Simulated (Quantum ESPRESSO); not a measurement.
# 1T-SnI2, 1 layer: a series in biaxial strain, part 2 of 7

Aim: how the results for 1T-SnI2, 1 layer change with biaxial strain.

Quantum ESPRESSO 7.5; plane-wave DFT, PBE, GBRV ultrasoft pseudopotentials.

So far. Step 2 (Variable-cell relaxation of the reference):  The last row is no step: it is a fresh SCF in the final cell with a new plane-wave basis, +14 meV from the row before, a sign that the cell is biased by the basis (Pulay stress).

## (3) Relaxing the ions, -4 %

m0.relax.in

```
&control
  prefix = 'm0.relax'
  outdir = './out'
  pseudo_dir = './pseudo'
  nstep = 40
  forc_conv_thr = 0.0003
  calculation = 'relax'
  tstress = .true.
/
&system
  ibrav = 0
  nat = 3
  ntyp = 2
  ecutwfc = 50
  ecutrho = 250
  occupations = 'smearing'
  smearing = 'fd'
  degauss = 0.002
/
&electrons
  conv_thr = 1e-09
  mixing_beta = 0.4
  electron_maxstep = 120
  mixing_mode = 'plain'
/
&ions
/
ATOMIC_SPECIES
  I   126.9045  i_pbe_v1.uspp.F.UPF
  Sn  118.7100  sn_pbe_v1.4.uspp.F.UPF
CELL_PARAMETERS angstrom
  4.32686041248000 0.00000000000000 0.00000000000000
  -2.16343020672000 3.74717103552000 0.00000000000000
  0.00000000000000 0.00000000000000 16.78885438200000
ATOMIC_POSITIONS crystal
  I   0.666666666700 0.333333333300 0.387904190000
  Sn  0.000000000000 0.000000000000 0.500000000000
  I   0.333333333300 0.666666666700 0.612095810000
K_POINTS automatic
  6 6 1 0 0 0
```

The run is started by

```bash
OMP_NUM_THREADS=1 mpirun -n 4 pw.x -nk 2 -in m0.relax.in > m0.relax.out
```

The log of the run:

```text
[banner, memory and clock lines left out]
Program PWSCF v.7.5 starts
[citation notice left out]

[...]
Message from routine setup:
[...]
bravais-lattice index     =            0
     lattice parameter (alat)  =       8.1766  a.u.
     unit-cell volume          =    1836.9362 (a.u.)^3
     number of atoms/cell      =            3
     number of atomic types    =            2
     number of electrons       =        28.00
     number of Kohn-Sham states=           18
     kinetic-energy cutoff     =      50.0000  Ry
     charge density cutoff     =     250.0000  Ry
     scf convergence threshold =      1.0E-09
     mixing beta               =       0.4000
     number of iterations used =            8  plain     mixing
     energy convergence thresh.=      1.0E-04
     force convergence thresh. =      3.0E-04
     Exchange-correlation=  SLA  PW   PBX  PBC
                           (   1   4   3   4   0   0   0)
     nstep                     =           40

[...]
PseudoPot. # 1 for I  read from file:
     ./pseudo/i_pbe_v1.uspp.F.UPF
     Pseudo is Ultrasoft + core correction, Zval =  7.0
     Generated by new atomic code, or converted to UPF format
     Using radial grid of  893 points,  6 beta functions with:
                l(1) =   0
                l(2) =   0
                l(3) =   1
                l(4) =   1
                l(5) =   2
                l(6) =   2
     Q(r) pseudized with  8 coefficients,  rinner =    1.500   1.500   1.500
                                                       1.500   1.500

     PseudoPot. # 2 for Sn read from file:
     ./pseudo/sn_pbe_v1.4.uspp.F.UPF
     Pseudo is Ultrasoft + core correction, Zval = 14.0
     Generated by new atomic code, or converted to UPF format
     Using radial grid of  891 points,  6 beta functions with:
                l(1) =   0
                l(2) =   0
                l(3) =   1
                l(4) =   1
                l(5) =   2
                l(6) =   2
     Q(r) pseudized with  8 coefficients,  rinner =    1.350   1.350   1.350
                                                       1.350   1.350

     atomic species   valence    mass     pseudopotential
     I                 7.00   126.90450     I ( 1.00)
     Sn               14.00   118.71000     Sn( 1.00)

     12 Sym. Ops., with inversion, found

[...]
number of k points=     7  Fermi-Dirac smearing, width (Ry)=  0.0020
[...]
Dense  grid:   122781 G-vectors     FFT dimensions: (  45,  45, 160)

     Smooth grid:    87935 G-vectors     FFT dimensions: (  40,  40, 144)

     Check: negative core charge=   -0.000002

     Initial potential from superposition of free atoms

     starting charge      26.9997, renormalised to      28.0000

     negative rho (up, down):  1.658E-04 0.000E+00
     Starting wfcs are   17 randomized atomic wfcs +    1 random wfcs

     per-process dynamical memory:    50.7 Mb

     Self-consistent Calculation

     iteration #  1     ecut=    50.00 Ry     beta= 0.40
     Davidson diagonalization with overlap
     ethr =  1.00E-02,  avg # of iterations =  5.3

     Threshold (ethr) on eigenvalues was too large:
     Diagonalizing with lowered threshold

     Davidson diagonalization with overlap
     ethr =  9.47E-04,  avg # of iterations =  1.6

     negative rho (up, down):  1.672E-04 0.000E+00

     total energy              =    -290.62109610 Ry
     estimated scf accuracy    <       0.29760652 Ry

     iteration #  2     ecut=    50.00 Ry     beta= 0.40
[...]
negative rho (up, down):  1.751E-04 0.000E+00

[...]
total energy              =    -290.64754923 Ry
     estimated scf accuracy    <       0.02414337 Ry

     iteration #  3     ecut=    50.00 Ry     beta= 0.40
[...]
negative rho (up, down):  1.804E-04 0.000E+00

[...]
total energy              =    -290.65522039 Ry
     estimated scf accuracy    <       0.00236372 Ry

     iteration #  4     ecut=    50.00 Ry     beta= 0.40
[...]
negative rho (up, down):  1.851E-04 0.000E+00

[...]
total energy              =    -290.65554153 Ry
     estimated scf accuracy    <       0.00034144 Ry

     iteration #  5     ecut=    50.00 Ry     beta= 0.40
[...]
negative rho (up, down):  1.876E-04 0.000E+00

[...]
total energy              =    -290.65557096 Ry
     estimated scf accuracy    <       0.00001665 Ry

     iteration #  6     ecut=    50.00 Ry     beta= 0.40
[...]
negative rho (up, down):  1.892E-04 0.000E+00

[...]
total energy              =    -290.65558201 Ry
     estimated scf accuracy    <       0.00000603 Ry

     iteration #  7     ecut=    50.00 Ry     beta= 0.40
[...]
negative rho (up, down):  1.902E-04 0.000E+00

[...]
total energy              =    -290.65558393 Ry
     estimated scf accuracy    <       0.00000035 Ry

     iteration #  8     ecut=    50.00 Ry     beta= 0.40
[...]
negative rho (up, down):  1.909E-04 0.000E+00

[...]
total energy              =    -290.65558387 Ry
     estimated scf accuracy    <       0.00000019 Ry

     iteration #  9     ecut=    50.00 Ry     beta= 0.40
[...]
negative rho (up, down):  1.914E-04 0.000E+00

[...]
total energy              =    -290.65558393 Ry
     estimated scf accuracy    <       0.00000006 Ry

     iteration # 10     ecut=    50.00 Ry     beta= 0.40
[...]
negative rho (up, down):  1.921E-04 0.000E+00

[...]
End of self-consistent calculation

          k = 0.0000 0.0000 0.0000 ( 10997 PWs)   bands (ev):

   -22.2090 -22.2090 -22.1991 -22.1972 -22.1972 -13.9490 -13.4539  -7.4636
    -3.2940  -2.5826  -2.5826  -2.3909  -2.3909  -1.5898   0.8677   1.7019
     1.7019   3.5638

          k = 0.0000 0.1925 0.0000 ( 10942 PWs)   bands (ev):

   -22.2109 -22.2062 -22.1989 -22.1972 -22.1969 -13.8171 -13.3721  -7.5009
    -3.6595  -3.3001  -3.0227  -2.9607  -2.3848  -1.2227   1.3029   1.9295
     1.9542   3.9272

[...]
the Fermi energy is    -0.3768 ev

!    total energy              =    -290.65558395 Ry
     estimated scf accuracy    <          4.7E-10 Ry
     smearing contrib. (-TS)   =      -0.00000000 Ry
     internal energy E=F+TS    =    -290.65558395 Ry

     The total energy is F=E-TS. E is the sum of the following terms:
     one-electron contribution =    -517.61636974 Ry
     hartree contribution      =     267.02273353 Ry
     xc contribution           =    -139.78397121 Ry
     ewald contribution        =      99.72202347 Ry

     convergence has been achieved in  10 iterations

     negative rho (up, down):  1.921E-04 0.000E+00

     Forces acting on atoms (cartesian axes, Ry/au):

     atom    1 type  1   force =     0.00000000   -0.00000000   -0.01512564
     atom    2 type  2   force =     0.00000000    0.00000000    0.00000000
     atom    3 type  1   force =    -0.00000000   -0.00000000    0.01512564

     Total force =     0.021391     Total SCF correction =     0.000017

     Computing stress (Cartesian axis) and pressure

     negative rho (up, down):  1.921E-04 0.000E+00
          total   stress  (Ry/bohr**3)                   (kbar)     P=        9.46
   0.00007526   0.00000000   0.00000000           11.07        0.00        0.00
   0.00000000   0.00007526   0.00000000            0.00       11.07        0.00
   0.00000000   0.00000000   0.00004235            0.00        0.00        6.23

     BFGS Geometry Optimization
     Energy error            =      4.6E-04 Ry
     Gradient error          =      1.5E-02 Ry/Bohr

     number of scf cycles    =   1
     number of bfgs steps    =   0

     energy             new  =    -290.6555839487 Ry

     new trust radius        =       0.0151256386 bohr
     new conv_thr            =       0.0000000010 Ry

ATOMIC_POSITIONS (crystal)
I                0.6666666667        0.3333333333        0.3874274366
Sn               0.0000000000        0.0000000000        0.5000000000
I                0.3333333333        0.6666666667        0.6125725634

[...]
NEW-OLD atomic charge density approx. for the potential

     Check: negative core charge=   -0.000002

     negative rho (up, down):  1.921E-04 0.000E+00

     per-process dynamical memory:    57.4 Mb

[...]
!    total energy              =    -290.65602115 Ry
[...]
Total force =     0.019487     Total SCF correction =     0.000004
[...]
number of bfgs steps    =   1
[...]
energy             new  =    -290.6560211546 Ry
[...]
WARNING: bfgs curvature condition failed, Theta= 0.878
     new trust radius        =       0.0166382024 bohr
[...]
!    total energy              =    -290.65645527 Ry
[...]
Total force =     0.017411     Total SCF correction =     0.000001
[...]
number of bfgs steps    =   2
[...]
energy             new  =    -290.6564552724 Ry
[...]
new trust radius        =       0.0249573036 bohr
[...]
!    total energy              =    -290.65701544 Ry
[...]
Total force =     0.014337     Total SCF correction =     0.000011
[...]
number of bfgs steps    =   3
[...]
energy             new  =    -290.6570154363 Ry
[...]
new trust radius        =       0.0374359554 bohr
[...]
!    total energy              =    -290.65765476 Ry
[...]
Total force =     0.009836     Total SCF correction =     0.000003
[...]
number of bfgs steps    =   4
[...]
energy             new  =    -290.6576547623 Ry
[...]
new trust radius        =       0.0561539331 bohr
[...]
!    total energy              =    -290.65817493 Ry
[...]
Total force =     0.003303     Total SCF correction =     0.000011
[...]
number of bfgs steps    =   5
[...]
energy             new  =    -290.6581749283 Ry
[...]
new trust radius        =       0.0283864132 bohr
[...]
Self-consistent Calculation

     iteration #  1     ecut=    50.00 Ry     beta= 0.40
     Davidson diagonalization with overlap
     ethr =  1.00E-06,  avg # of iterations =  5.3

     negative rho (up, down):  1.872E-04 0.000E+00

     total energy              =    -290.65822606 Ry
     estimated scf accuracy    <       0.00003884 Ry

[...]
iteration #  7     ecut=    50.00 Ry     beta= 0.40
[...]
negative rho (up, down):  1.865E-04 0.000E+00

[...]
End of self-consistent calculation

          k = 0.0000 0.0000 0.0000 ( 10997 PWs)   bands (ev):

   -22.3417 -22.3417 -22.3278 -22.3261 -22.3261 -13.7931 -13.3944  -7.5897
    -3.3904  -2.4425  -2.4425  -2.2728  -2.2728  -1.6535   0.9423   1.6871
     1.6871   3.5783

          k = 0.0000 0.1925 0.0000 ( 10942 PWs)   bands (ev):

   -22.3424 -22.3386 -22.3281 -22.3262 -22.3261 -13.6700 -13.3139  -7.5884
    -3.4950  -3.3607  -2.9449  -2.7838  -2.2985  -1.3329   1.2670   1.8504
     1.8723   3.9364

[...]
the Fermi energy is    -0.2801 ev

!    total energy              =    -290.65824291 Ry
     estimated scf accuracy    <          2.6E-11 Ry
     smearing contrib. (-TS)   =       0.00000000 Ry
     internal energy E=F+TS    =    -290.65824291 Ry

     The total energy is F=E-TS. E is the sum of the following terms:
     one-electron contribution =    -503.39796793 Ry
     hartree contribution      =     259.86442120 Ry
     xc contribution           =    -139.72701557 Ry
     ewald contribution        =      92.60231938 Ry

     convergence has been achieved in   7 iterations

     negative rho (up, down):  1.865E-04 0.000E+00

     Forces acting on atoms (cartesian axes, Ry/au):

     atom    1 type  1   force =    -0.00000000   -0.00000000   -0.00006358
     atom    2 type  2   force =     0.00000000   -0.00000000    0.00000000
     atom    3 type  1   force =     0.00000000   -0.00000000    0.00006358

     Total force =     0.000090     Total SCF correction =     0.000002

     Computing stress (Cartesian axis) and pressure

     negative rho (up, down):  1.865E-04 0.000E+00
          total   stress  (Ry/bohr**3)                   (kbar)     P=        3.04
   0.00003870   0.00000000   0.00000000            5.69        0.00        0.00
   0.00000000   0.00003870   0.00000000            0.00        5.69        0.00
   0.00000000   0.00000000  -0.00001550            0.00        0.00       -2.28

     Energy error            =      6.8E-05 Ry
     Gradient error          =      6.4E-05 Ry/Bohr

     bfgs converged in   7 scf cycles and   6 bfgs steps
     (criteria: energy <  1.0E-04 Ry, force <  3.0E-04 Ry/Bohr)

     End of BFGS Geometry Optimization

     Final energy             =    -290.6582429148 Ry

     File ./out/m0.relax.bfgs deleted, as requested
Begin final coordinates

ATOMIC_POSITIONS (crystal)
I                0.6666666667        0.3333333333        0.3822717261
Sn               0.0000000000       -0.0000000000        0.5000000000
I                0.3333333333        0.6666666667        0.6177282739
End final coordinates

[...]
```

Run time: 92 s. Hardware: 4 MPI ranks of Arm Neoverse V1, shared host; peak memory 0.67 GiB.

The steps of the relaxation:

```
step  energy less that of the first step (eV)  largest force (eV/Å)
   1                                   0.0000                0.3889
   2                                  -0.0059                0.3543
   3                                  -0.0119                0.3165
   4                                  -0.0195                0.2607
   5                                  -0.0282                0.1788
   6                                  -0.0353                0.0600
   7                                  -0.0362                0.0016
```

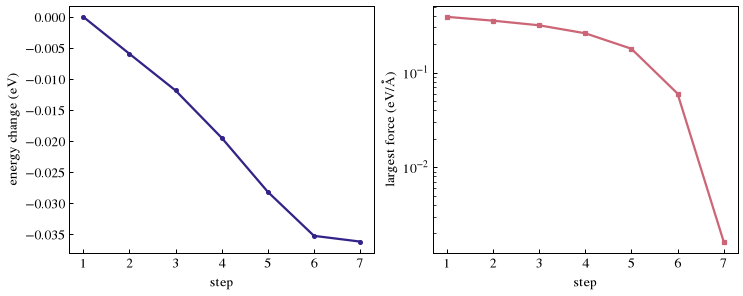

Energy and largest force along the relaxation.

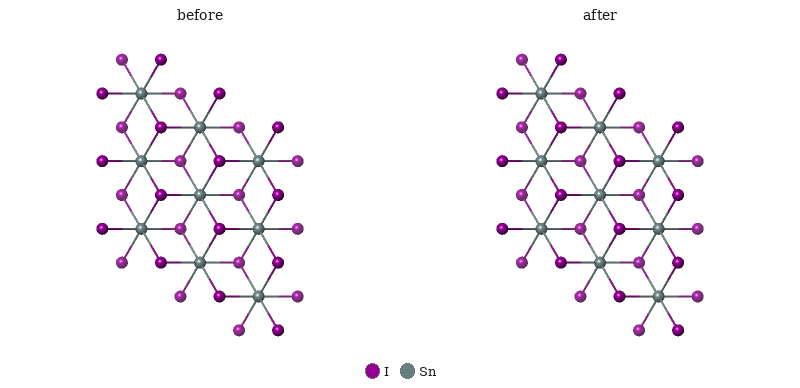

The structure before and after the relaxation, drawn at the same scale.

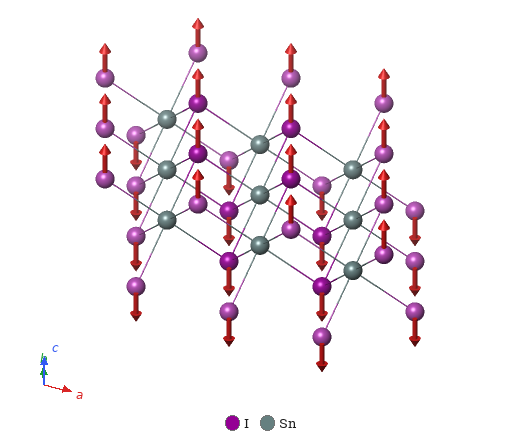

Displacements in the relaxation, exaggerated; the longest in the cell stands for 0.09 Å. 2×2×1 cells are drawn. Some periodic images of atoms are drawn too.

The atoms that moved most (Å):

```
atom     dx     dy      dz  length
  I1  0.000  0.000  -0.095   0.095
  I3  0.000  0.000   0.095   0.095
```

Final coordinates:

```xyz
3
Lattice="4.3269 0.0000 0.0000 -2.1634 3.7472 0.0000 0.0000 0.0000 16.7889" Properties=species:S:1:pos:R:3
I     2.1634    1.2491    6.4179
Sn    0.0000    0.0000    8.3944
I     0.0000    2.4981   10.3710
```

The relaxation lowers the energy by 12 meV an atom.

This step gave:

```
free energy  : -3954.6069 eV
Fermi energy : -0.2801 eV
```

[end of part 2 of 7]

[Logs are printed without paths, hosts, clocks, repeated set-up lines and the standing remarks that a program may print on its own settings, such as how far it seeks lower states.]

[Hosts, paths, dates, database ids (printed as entryN), source tags and the programs' standing remarks are cut or masked in the printed files.]

[Maps of the electrostatic potential energy from the unnamed code leave out the sawtooth potential of an applied field or a dipole correction, so their vacuum need not be flat; planar profiles and work functions include it.]
